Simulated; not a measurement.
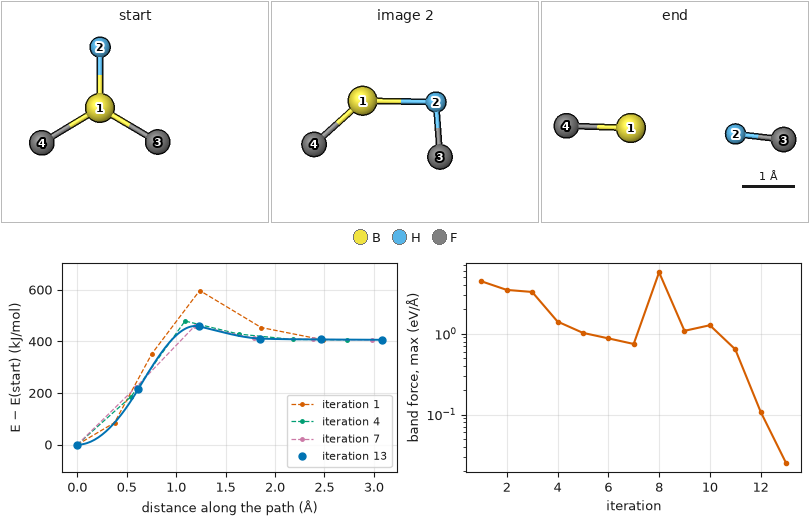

A nudged-elastic-band calculation for BHF$_{2}$. Images are numbered from 0 (start) to 5 (end). The plot follows the band through its iterations. Style: ball-and-stick. Shown face on.

The calculation used RKS B3LYP-D4/6-31G*. Set-up: 4 movable images; no climbing image; force threshold 0.03 eV/Å; iteration limit 60; starting path through a guess of the saddle point.

Q: Did the band converge, and can the barrier be trusted?

A: The run is converged, with reservations. The band converged in 13 iterations. The largest component of the band force went from 4.5 to 0.025 eV/Å. No image climbed, so unless symmetry puts the highest image on the saddle point, the true maximum along this path can be higher. The first iteration put the highest image at 597.2 kJ/mol. The highest point, image 2, lies 458.0 kJ/mol above the start and 51.8 kJ/mol above the end; the end is at +406.2 kJ/mol relative to the start.

Cost: 29 s on 1 thread of AMD EPYC 7R43 64-Core Processor (Zen 3), on a shared host, peak memory 0.098 GiB.
